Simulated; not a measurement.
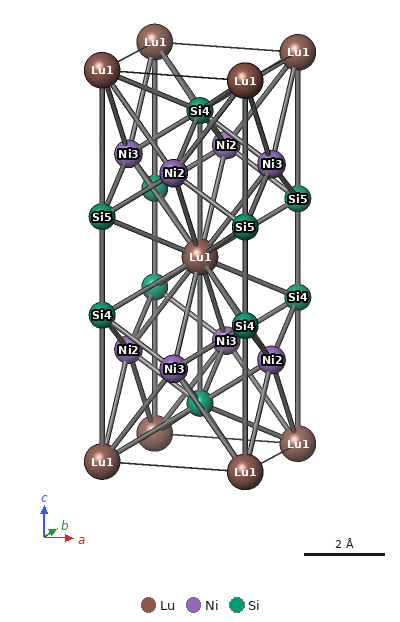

*The structure (ball-and-stick view of the cell 2 times as large as that of the calculation, set on its symmetry axes, seen slightly off an axis; atoms are numbered from 1 in the order of the input).*

**Run report: LuNi2Si2, single-point calculation**

The run: single-point calculation of LuNi2Si2 (I4/mmm, 5 atoms in the cell). Method and program: DFT PBE, scalar-relativistic, plane waves, PAW, spin-polarised.

The structure was built on a prototype by a generator; it need not be a known phase. Figures and captions count atoms from 1; the log counts them from 0 in places.

### Input file
```yaml
crystal:
  lattice:
    - [-1.91111821, 1.91111821, 5.00485908]
    - [1.91111821, -1.91111821, 5.00485908]
    - [1.91111821, 1.91111821, -5.00485908]
  atoms:
    - { symbol: Lu, position: [0.0, 0.0, 0.0] }
    - { symbol: Ni, position: [0.75, 0.25, 0.5], spin: 0.8 }
    - { symbol: Ni, position: [0.25, 0.75, 0.5], spin: 0.8 }
    - { symbol: Si, position: [0.374, 0.374, 0.0] }
    - { symbol: Si, position: [0.626, 0.626, 0.0] }
basis:
  ecutwfc: 420
kpoints:
  mp_grid: { grid: [6, 6, 6] }
hamiltonian:
  xc: pbe
scf:
  occupations: { method: gaussian, width: 0.1 }
  lower_state_search: "off"
output:
  forces: true
  stress: true
  eigenvalues: true
  populations: true
magnetization:
  spin_polarized: true
```

Machine: 8 threads of Arm Neoverse V2, 24 GiB of memory available, shared host.

Launched with:
```bash
dft run input.yaml --threads 8 --pin off --max-ram 14336MiB --backend cpu --events-out ev --progress --plain --runs-dir out
```

### Log
```
basis.fft_grid_basis auto: the FFT boxes are laid along the combinations [[1, 0, 1], [0, 1, 1], [0, 0, 1]] of the cell's own vectors, 3.822, 3.822 and 5.688 Å long. The dense box has 27×27×40 points. Along the cell's own vectors, as sized, it would have 40×40×40, 2.19 times as many. Of the 16 symmetry operations that the crystal satisfies within crystal.symmetry.tolerance (time reversal apart; of a slab, those that keep its plane) the dense box along the cell's own vectors carries 16, and the one as laid loses 12 of those. basis.fft_grid_basis: typed keeps the cell's own vectors: state it where this run's energies or levels are differenced outside the engine with another run's, or held beside a run that keeps those vectors.
Lu: projections on atomic orbitals take those of the free atom [Kr 4d10] 4f14 5s2 5p6 5d1 6s2, of charge +0.00 (hamiltonian.pseudopotentials.projection_atoms); the dataset's partial waves leave at most 5.1e-5 of an orbital's norm unspanned inside its sphere
Engine: dft, aarch64-unknown-linux-gnu
Pseudopotentials: kind: paw
Pseudopotential: Lu, paw, valence charge 25, recommended cutoff 420 eV (normal), Lu.paw
Pseudopotential: Ni, paw, valence charge 18, recommended cutoff 420 eV (normal), Ni.paw
Pseudopotential: Si, paw, valence charge 4, recommended cutoff 420 eV (normal), Si.paw
Functional definition: PBE
  parameter kappa = 0.804
  parameter beta = 0.06672455060314922
  exchange = pbe_x(kappa = kappa, mu = beta*pi^2/3)
  correlation = pbe_c(beta = beta)
Crystal: 5 atoms, lattice volume = 73.118 Å³
Basis set: ecut = 420 eV, 1421 PW (Γ), FFT grids on a1+a3, a2+a3, a3, exchange–correlation on 54×54×80 points (8 copies of the dense FFT grid, shifted against one another)
Bands: 43, of which v1, the nominal top of the filled ones, is band 35 counted from 1 (34 counted from 0)
Symmetry: 16 space group operations
Space group: I4/mmm (ITA 139), of the structure as read, at distance tolerance 4.2e-5 Å
Magnetic group: BNS 139.531 (UNI 1191), of the structure as read, at distance tolerance 4.2e-5 Å
k-points: 30 of 216
Non-local potential: Lu, projectors of the file, l = 0: 3, l = 1: 2, l = 2: 2, l = 3: 3
Non-local potential: Ni, projectors of the file, l = 0: 3, l = 1: 2, l = 2: 3, l = 3: 1
Non-local potential: Si, projectors of the file, l = 0: 2, l = 1: 2, l = 2: 2
PAW form: soft (Blöchl's): semilocal exchange-correlation on the pseudo side does not see the compensation charge
PAW one-centre angular grid: Lu, 590 points (default); XC on 64 Gauss nodes
PAW one-centre angular grid: Ni, 590 points (default); XC on 64 Gauss nodes
PAW one-centre angular grid: Si, 110 points (default); XC on 64 Gauss nodes
Initial density: superposition of atomic densities (chi_scale 0.1, normalization cell, long waves kept (reshape's long-wave potential 0.00 eV rms))
Starting moments: Σ|m| = 1.6 μB on 2 of 5 sites
Initial wavefunctions: pseudopotential atomic-orbital guess
Functional: x = pbe(κ = 0.804, μ = 0.2195149727645171), c = pbe(β = 0.06672455060314922)
SCF iter   1: F=—  HF=-27687.874707 eV  |F-HF|=—  |Δ(HF+E_count)|=         —  Δρ=6.91e-2 (↑6.91e-2 ↓3.85e-2)  dr2=5.68e0  dr2_m=2.58e-1  M=0.949 μB ∫|m|=1.068 μB  β_m=0.30  ethr=3.10e-3  ⟨swp⟩=7.3  Hψ=11755  notcnv=0
preconditioner: auto → Kerker (q_TF=auto, 2.702 Å⁻¹)  [metal: Δε(μ)=0.006 eV  Ē_g=10.390 eV  σ=0.100 eV  W_gap=0.03  n_scr=32 (ndim 8)  ℏωp=31.0 eV  f_vac=0.000  D(μ)=3.68/eV (n_scr^D=32)]
spin=Collinear: Kerker preconditioning applied to the charge; magnetization (m = ρ↑ − ρ↓) channel mixes plain (no charge-response kernel on spin).
SCF iter   2: F=—  HF=-27687.572185 eV  |F-HF|=—  |Δ(HF+E_count)|=   3.03e-1  Δρ=7.05e-2 (↑1.31e-2 ↓7.05e-2)  dr2=2.88e0  dr2_m=8.49e-1  M=0.427 μB ∫|m|=0.538 μB  β_m=0.30  ethr=3.10e-3  ⟨swp⟩=4.0  Hψ=5906  notcnv=0  defer=150
SCF iter   3: F=—  HF=-27687.389083 eV  |F-HF|=—  |Δ(HF+E_count)|=   1.83e-1  Δρ=2.82e-2 (↑2.11e-2 ↓2.82e-2)  dr2=2.52e-1  dr2_m=3.44e-1  M=0.502 μB ∫|m|=0.592 μB  β_m=0.30  ethr=3.10e-3  ⟨swp⟩=2.9  Hψ=4093  notcnv=0  defer=141
SCF iter   4: F=—  HF=-27687.461879 eV  |F-HF|=—  |Δ(HF+E_count)|=   7.28e-2  Δρ=2.19e-2 (↑2.19e-2 ↓1.51e-2)  dr2=2.37e-2  dr2_m=2.23e-1  M=0.447 μB ∫|m|=0.536 μB  β_m=0.30  ethr=3.66e-4  ⟨swp⟩=3.1  Hψ=6235  notcnv=0  defer=149
SCF iter   5: F=—  HF=-27687.458620 eV  |F-HF|=—  |Δ(HF+E_count)|=   3.26e-3  Δρ=2.41e-2 (↑9.74e-3 ↓2.41e-2)  dr2=1.55e-1  dr2_m=1.89e-1  M=0.357 μB ∫|m|=0.441 μB  β_m=0.30  ethr=3.44e-5  ⟨swp⟩=3.0  Hψ=7097  notcnv=0  defer=149
SCF iter   6: F=—  HF=-27687.451455 eV  |F-HF|=—  |Δ(HF+E_count)|=   7.17e-3  Δρ=1.39e-2 (↑1.39e-2 ↓1.00e-2)  dr2=8.65e-3  dr2_m=9.59e-2  M=0.362 μB ∫|m|=0.434 μB  β_m=0.30  ethr=3.44e-5  ⟨swp⟩=2.0  Hψ=4096  notcnv=0  defer=149
SCF iter   7: F=—  HF=-27687.462379 eV  |F-HF|=—  |Δ(HF+E_count)|=   1.09e-2  Δρ=1.26e-2 (↑1.26e-2 ↓6.63e-3)  dr2=2.19e-2  dr2_m=6.14e-2  M=0.342 μB ∫|m|=0.405 μB  β_m=0.30  ethr=1.25e-5  ⟨swp⟩=2.0  Hψ=3961  notcnv=0  defer=149
SCF iter   8: F=—  HF=-27687.464080 eV  |F-HF|=—  |Δ(HF+E_count)|=   1.70e-3  Δρ=9.67e-3 (↑7.40e-3 ↓9.67e-3)  dr2=2.79e-3  dr2_m=4.87e-2  M=0.304 μB ∫|m|=0.361 μB  β_m=0.30  ethr=1.25e-5  ⟨swp⟩=2.2  Hψ=4099  notcnv=0  defer=149
Mixer restart at iter 8: flushing history
spin-set hold released at iteration 8 (site moments contracting): the magnetisation degrees of freedom join the quasi-Newton model from the next iteration; the mixer history was flushed
SCF iter   9: F=—  HF=-27687.467222 eV  |F-HF|=—  |Δ(HF+E_count)|=   3.14e-3  Δρ=7.39e-3 (↑6.64e-3 ↓7.39e-3)  dr2=4.17e-4  dr2_m=3.29e-2  M=0.286 μB ∫|m|=0.335 μB  β_m=0.54  ethr=4.04e-6  ⟨swp⟩=1.8  Hψ=3372  notcnv=0  defer=149
SCF iter  10: F=—  HF=-27687.478679 eV  |F-HF|=—  |Δ(HF+E_count)|=   1.15e-2  Δρ=7.84e-3 (↑1.63e-3 ↓7.84e-3)  dr2=4.71e-2  dr2_m=6.90e-3  M=0.189 μB ∫|m|=0.215 μB  β_m=0.45  ethr=6.05e-7  ⟨swp⟩=3.4  Hψ=6622  notcnv=0  defer=149
SCF iter  11: F=—  HF=-27687.474542 eV  |F-HF|=—  |Δ(HF+E_count)|=   4.14e-3  Δρ=1.92e-3 (↑1.92e-3 ↓4.85e-4)  dr2=1.49e-3  dr2_m=7.20e-4  M=0.148 μB ∫|m|=0.164 μB  β_m=0.68  ethr=6.05e-7  ⟨swp⟩=3.4  Hψ=6433  notcnv=0  defer=149
SCF iter  12: F=—  HF=-27687.475194 eV  |F-HF|=—  |Δ(HF+E_count)|=   6.52e-4  Δρ=1.53e-3 (↑1.53e-3 ↓4.06e-4)  dr2=1.30e-3  dr2_m=3.83e-4  M=0.120 μB ∫|m|=0.130 μB  β_m=0.79  ethr=6.05e-7  ⟨swp⟩=3.0  Hψ=4630  notcnv=0  defer=149
SCF iter  13: F=—  HF=-27687.475557 eV  |F-HF|=—  |Δ(HF+E_count)|=   3.63e-4  Δρ=1.40e-3 (↑1.40e-3 ↓5.69e-4)  dr2=2.04e-3  dr2_m=1.59e-4  M=0.087 μB ∫|m|=0.094 μB  β_m=0.80  ethr=6.05e-7  ⟨swp⟩=3.0  Hψ=4742  notcnv=0  defer=149
SCF iter  14: F=—  HF=-27687.475557 eV  |F-HF|=—  |Δ(HF+E_count)|=   2.46e-7  Δρ=2.87e-4 (↑2.87e-4 ↓1.90e-4)  dr2=1.49e-5  dr2_m=3.73e-5  M=0.041 μB ∫|m|=0.043 μB  β_m=0.86  ethr=6.05e-7  ⟨swp⟩=2.3  Hψ=5069  notcnv=0  defer=149
SCF iter  15: F=—  HF=-27687.475596 eV  |F-HF|=—  |Δ(HF+E_count)|=   3.88e-5  Δρ=2.67e-4 (↑7.63e-5 ↓2.67e-4)  dr2=3.32e-5  dr2_m=1.48e-5  M=0.026 μB ∫|m|=0.028 μB  β_m=0.93  ethr=2.17e-8  ⟨swp⟩=2.7  Hψ=5549  notcnv=0  defer=149
SCF iter  16: F=—  HF=-27687.475618 eV  |F-HF|=—  |Δ(HF+E_count)|=   2.18e-5  Δρ=1.04e-4 (↑1.04e-4 ↓3.30e-5)  dr2=1.15e-5  dr2_m=9.93e-7  M=0.006 μB ∫|m|=0.006 μB  β_m=0.97  ethr=2.17e-8  ⟨swp⟩=2.2  Hψ=4286  notcnv=0  defer=149
SCF iter  17: F=—  HF=-27687.475618 eV  |F-HF|=—  |Δ(HF+E_count)|=   5.90e-7  Δρ=3.93e-5 (↑3.93e-5 ↓3.38e-5)  dr2=3.40e-6  dr2_m=8.44e-9  M=0.001 μB ∫|m|=0.001 μB  β_m=0.84  ethr=1.66e-8  ⟨swp⟩=2.2  Hψ=3845  notcnv=0  defer=149
iter 18 did not close the SCF: its close was put off for a magnetic moment that had not settled (scf_convergence_deferred on its scf_iter line)
SCF iter  18: F=-27687.475618 eV  HF=-27687.475618 eV  |F-HF|=2.59e-8  |Δ(HF+E_count)|=   2.80e-7  Δρ=5.22e-6 (↑2.17e-6 ↓5.22e-6)  dr2=2.62e-8  dr2_m=2.57e-9  M=-0.000 μB ∫|m|=0.000 μB  β_m=0.82  ethr=1.45e-10  ⟨swp⟩=12.2  Hψ=17596  notcnv=0
iter 19 did not close the SCF: its close was put off for a magnetic moment that had not settled (scf_convergence_deferred on its scf_iter line)
SCF iter  19: F=-27687.475618 eV  HF=-27687.475618 eV  |F-HF|=2.62e-10  |Δ(HF+E_count)|=   1.23e-9  Δρ=7.26e-7 (↑7.26e-7 ↓4.80e-7)  dr2=6.95e-10  dr2_m=1.48e-10  M=0.000 μB ∫|m|=0.000 μB  β_m=0.91  ethr=3.79e-11  ⟨swp⟩=3.2  Hψ=10084  notcnv=0
SCF iter  20: F=-27687.475618 eV  HF=-27687.475618 eV  |F-HF|=1.31e-10  |Δ(HF+E_count)|=  3.27e-10  Δρ=2.82e-7 (↑2.82e-7 ↓1.61e-7)  dr2=1.33e-10  dr2_m=5.07e-12  M=0.000 μB ∫|m|=0.000 μB  ethr=1.01e-12  ⟨swp⟩=2.0  Hψ=8364  notcnv=0
WARN: the starting moments were not kept: the SCF closed with an absolute magnetisation of 1.6e-5 μB, where they sum to 1.6 μB in size (2 sites). That is at most 0.1 of that sum. Measured as dr2_m measures the in/out step, that magnetisation stands 1.8e-10 eV from none, at or under the dr2_threshold of 1.0e-7 eV: it is no larger than a step whose dr2_m would equal this threshold. The system may hold no moment; this SCF shows only that its start led to no more than that. To try another start: raise the starting moments (crystal.atoms[].spin, magnetization.per_species, magnetization.initial_magnetization, or on a non-collinear deck that types none of these the spinor_matrix: blocks that start its atoms; where the total moment is fixed, keep their sum and leave initial_magnetization as it is; typed ones take the place of any that the run laid by itself, positive ones on a crystal's lanthanoids without a Hubbard term where scf.initial_density.shell_occupations: [] is typed) or, if the notice of its spin-set hold's release reads "site moments contracting" or "site moments show no strong build", lengthen the hold (scf.mixing.spin_hold: { on: { confirm: 4 } }). Each may lead to a state that holds a moment. A second SCF, from the converged charge density, with the starting moments and any scf.initial_density.shell_occupations laid on it anew, would have followed, and was not run: the deck does not ask for one (magnetization.retry_lost_moments is false, the default). To let it run, set magnetization.retry_lost_moments: true and run the deck again, where that key's refused combinations let it; where memory then withholds it, that run's warning says so.
SCF 1 converged in 20 iterations: F = -27687.475618 eV  dr2 = 1.33e-10
  greatest PAW one-centre occupation: 1.000 electrons in one spin orbital (limit 2), on the Ni atom at site 2 (counted from 0), in its partial waves of l = 1
```

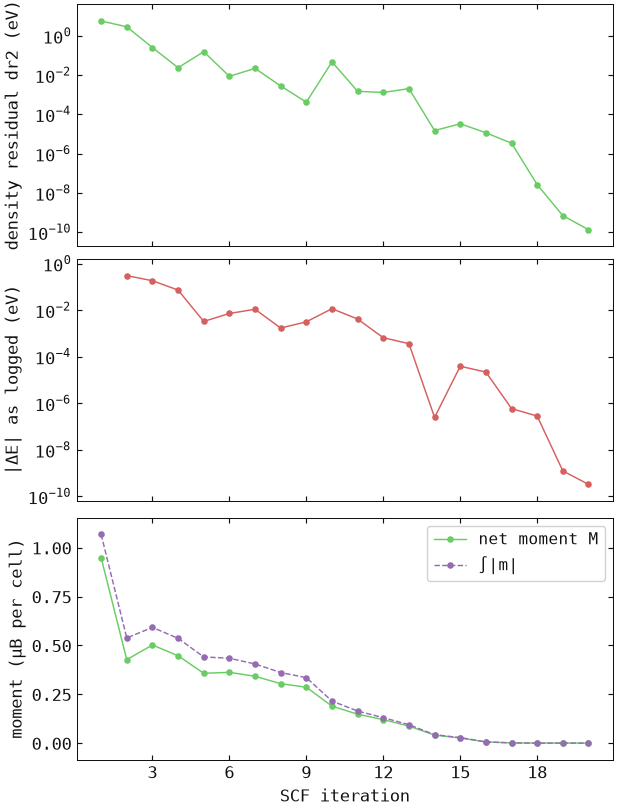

*Convergence of the self-consistent field: density residual dr2, size of the energy change and magnetic moment against the SCF iteration.*

The residual falls unevenly and jumps up by a factor of two or more 4 times on the way down. The net moment goes from 0.9 to 0.0 μB per cell, and ∫|m| falls to zero.

```
SCF converged after 20 iterations
Magnetization: 0.0000 μB (34.5000 up, 34.5000 down)
Absolute magnetization: 0.0000 μB (∫|ρ↑−ρ↓|, with the PAW one-centre terms)
Spin contamination: 0.0000 ħ² per cell (⟨S²⟩ above its minimum at these occupations)
Per-site moments (μB) at R_I (Å): [(1.2164375021740413e-6, 1.2302900037320905), (5.44036844251721e-6, 0.940008018741649), (5.440368442662141e-6, 0.940008018741649), (3.3172898884830736e-7, 0.940008018741649), (3.317289890567431e-7, 0.940008018741649)]
Free energy (F): -27687.475618 eV
Harris-Foulkes:  -27687.475618 eV  (|F-HF|=1.31e-10)
Internal energy: -27687.453974 eV  (E = F + TS)
E sigma→0 (E₀):  -27687.464796 eV
Entropy (-TS):   -0.021644 eV (-4.329 meV/atom)
Fermi energy:    14.929292 eV
--- Per-component energies (eV) ---
  E_band       = -587.821857
  E_kinetic    = 1074.751435
  E_local      = -15431.123773  (includes V_loc(G=0)·N_el)
  E_nonlocal   = 1895.272001
  E_hartree    = 6577.248276
  E_xc         = -503.601320
  E_vxc        = -577.825733  (∫ρ·V_xc dr)
  E_paw        = -11659.152057  (= ΣΔE_a)
  E_vpaw       = -703.394299  (= ΣTr[D̂ρ^β])
  E_aug_tail   = 0.001138  (compensation charges beyond the density's cutoff)
  E_ewald      = -9640.849674
  E_smearing   = -0.021644  (= −TS)
  E_closure    = -0.000000  (closes the sum)
  Σ components = -27687.475618   (vs F -27687.475618, Δ=0.00e0)
--- Forces (eV/Å), atoms counted from 1 ---
  atom   1  Lu    -0.00000000     0.00000000     0.00000000
  atom   2  Ni     0.00000000     0.00000000     0.00000000
  atom   3  Ni    -0.00000000     0.00000000    -0.00000000
  atom   4  Si     0.00000000     0.00000000     0.66733948
  atom   5  Si    -0.00000000     0.00000000    -0.66733948
  max |Σ_I F_I| component: 2.22e-16 eV/Å
--- Stress (GPa, compression-positive) ---
        3.214801      -0.000000       0.000000
       -0.000000       3.214801      -0.000000
        0.000000      -0.000000      -5.947356
  P = ⅓ Tr σ = 0.1607 GPa (1.607 kbar)
--- Band table (eV; the first three rows and the last of 60) ---
  k-point 0 ↑: bands = ["-88.4502", "-88.4430", "-48.8668", "-48.8662", "-48.8662", "-48.8582", "-48.8228", "-48.8228", "-40.8882", "-11.5960", "-11.5579", "-11.5579", "3.6575", "8.0110", "8.9734", "10.2776", "10.2776", "10.2846", "10.3090", "10.3090", "10.3169", "10.3483", "11.4807", "11.4807", "11.7243", "11.7467", "12.7123", "12.7123", "13.0787", "13.1570", "13.5909", "13.9350", "13.9350", "14.2099", "14.5208", "17.0092", "17.0092", "18.4392", "19.0701", "19.1086", "20.0772", "20.1898", "20.8619"]
  k-point 1 ↑: bands = ["-88.4493", "-88.4439", "-48.8674", "-48.8657", "-48.8592", "-48.8544", "-48.8348", "-48.8218", "-40.8869", "-11.5898", "-11.5860", "-11.5820", "4.2134", "7.9632", "9.4204", "10.2479", "10.2817", "10.2959", "10.3010", "10.3104", "10.3282", "10.3424", "10.8881", "11.5350", "11.6739", "11.8393", "11.9329", "12.9072", "13.0081", "13.1377", "13.3275", "13.3831", "13.7232", "14.1502", "14.6242", "15.1423", "18.2568", "18.8615", "19.0651", "19.7948", "20.4816", "21.3877", "21.4596"]
  k-point 2 ↑: bands = ["-88.4475", "-88.4457", "-48.8698", "-48.8635", "-48.8613", "-48.8589", "-48.8307", "-48.8198", "-40.8845", "-11.6348", "-11.6301", "-11.5779", "5.4594", "7.9878", "9.3562", "10.0818", "10.2935", "10.3018", "10.3102", "10.3170", "10.3469", "10.3493", "10.3864", "11.0906", "11.7178", "12.0398", "12.1406", "12.6311", "12.6453", "12.8108", "13.1162", "13.2684", "13.2761", "13.7127", "14.6739", "14.8344", "17.8308", "18.7183", "19.0559", "20.0331", "20.2391", "20.2626", "20.5480"]
  k-point 29 ↓: bands = ["-88.4502", "-88.4430", "-48.8668", "-48.8662", "-48.8662", "-48.8582", "-48.8228", "-48.8228", "-40.8881", "-11.6019", "-11.5578", "-11.5578", "5.0897", "5.1130", "10.1678", "10.2706", "10.2847", "10.2847", "10.3019", "10.3084", "10.3170", "10.3170", "11.3971", "11.3971", "11.7840", "11.9550", "12.3804", "12.5674", "12.5674", "13.6099", "14.2099", "14.2305", "14.2305", "14.5392", "15.4972", "17.7864", "17.7864", "18.3078", "18.3273", "18.6232", "20.0840", "20.4031", "20.4031"]
--- Löwdin populations: 5 sites ---
  site symbol       q [e]    m [muB]
     0     Lu     24.8537     0.0000
     1     Ni     17.4743     0.0000
     2     Ni     17.4743     0.0000
     3     Si      4.3322     0.0000
     4     Si      4.3322     0.0000
  spilling = 0.007729 (of n_electrons = 69.000000)
```

### File populations.tsv
```
# site	symbol	l	j	q_up	q_dn
# orbitals = lowdin
# n_electrons = 69.000000
# spilling = 0.007729
# projection_atom_Lu: [Kr 4d10] 4f14 5s2 5p6 5d1 6s2
0	Lu	0_5S	-	0.992121	0.992121
0	Lu	0_6S	-	0.242579	0.242579
0	Lu	1_5P	-	2.994898	2.994898
0	Lu	2_5D	-	1.203534	1.203532
0	Lu	3_4F	-	6.993722	6.993722
1	Ni	0_3S	-	0.993066	0.993066
1	Ni	0_4S	-	0.279481	0.279481
1	Ni	1_3P	-	2.996727	2.996727
1	Ni	2_3D	-	4.467873	4.467868
2	Ni	0_3S	-	0.993066	0.993066
2	Ni	0_4S	-	0.279481	0.279481
2	Ni	1_3P	-	2.996727	2.996727
2	Ni	2_3D	-	4.467873	4.467868
3	Si	0_3S	-	0.632488	0.632488
3	Si	1_3P	-	1.533610	1.533609
4	Si	0_3S	-	0.632488	0.632488
4	Si	1_3P	-	1.533610	1.533609
```

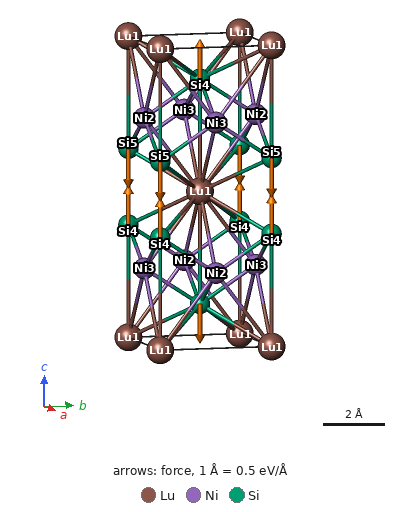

*Forces on the atoms as orange arrows (ball-and-stick view of the cell 2 times as large as that of the calculation, set on its symmetry axes, seen slightly off an axis; atoms are numbered from 1 in the order of the input).*

The largest act on Si4, Si5 (0.67 eV/Å). The geometry is not a stationary point of this energy.

### Key numbers

```csv
quantity,value
outcome,converged
space group (tolerance 0.01 Å),I4/mmm (139)
electrons treated,69
free energy,−27687.4756 eV
Fermi energy,14.929 eV
gap on the k-point mesh,none (metallic)
net moment of the cell,0.00 μB
integrated absolute moment,0.00 μB
pressure,0.16 GPa
largest force (length of the vector),0.667 eV/Å
wall time,3.9 s (CPU time 25 s)
peak memory,0.59 GiB
```

### Notes

The electronic state found may not be the lowest one. The program warns: some starting moments were not kept.
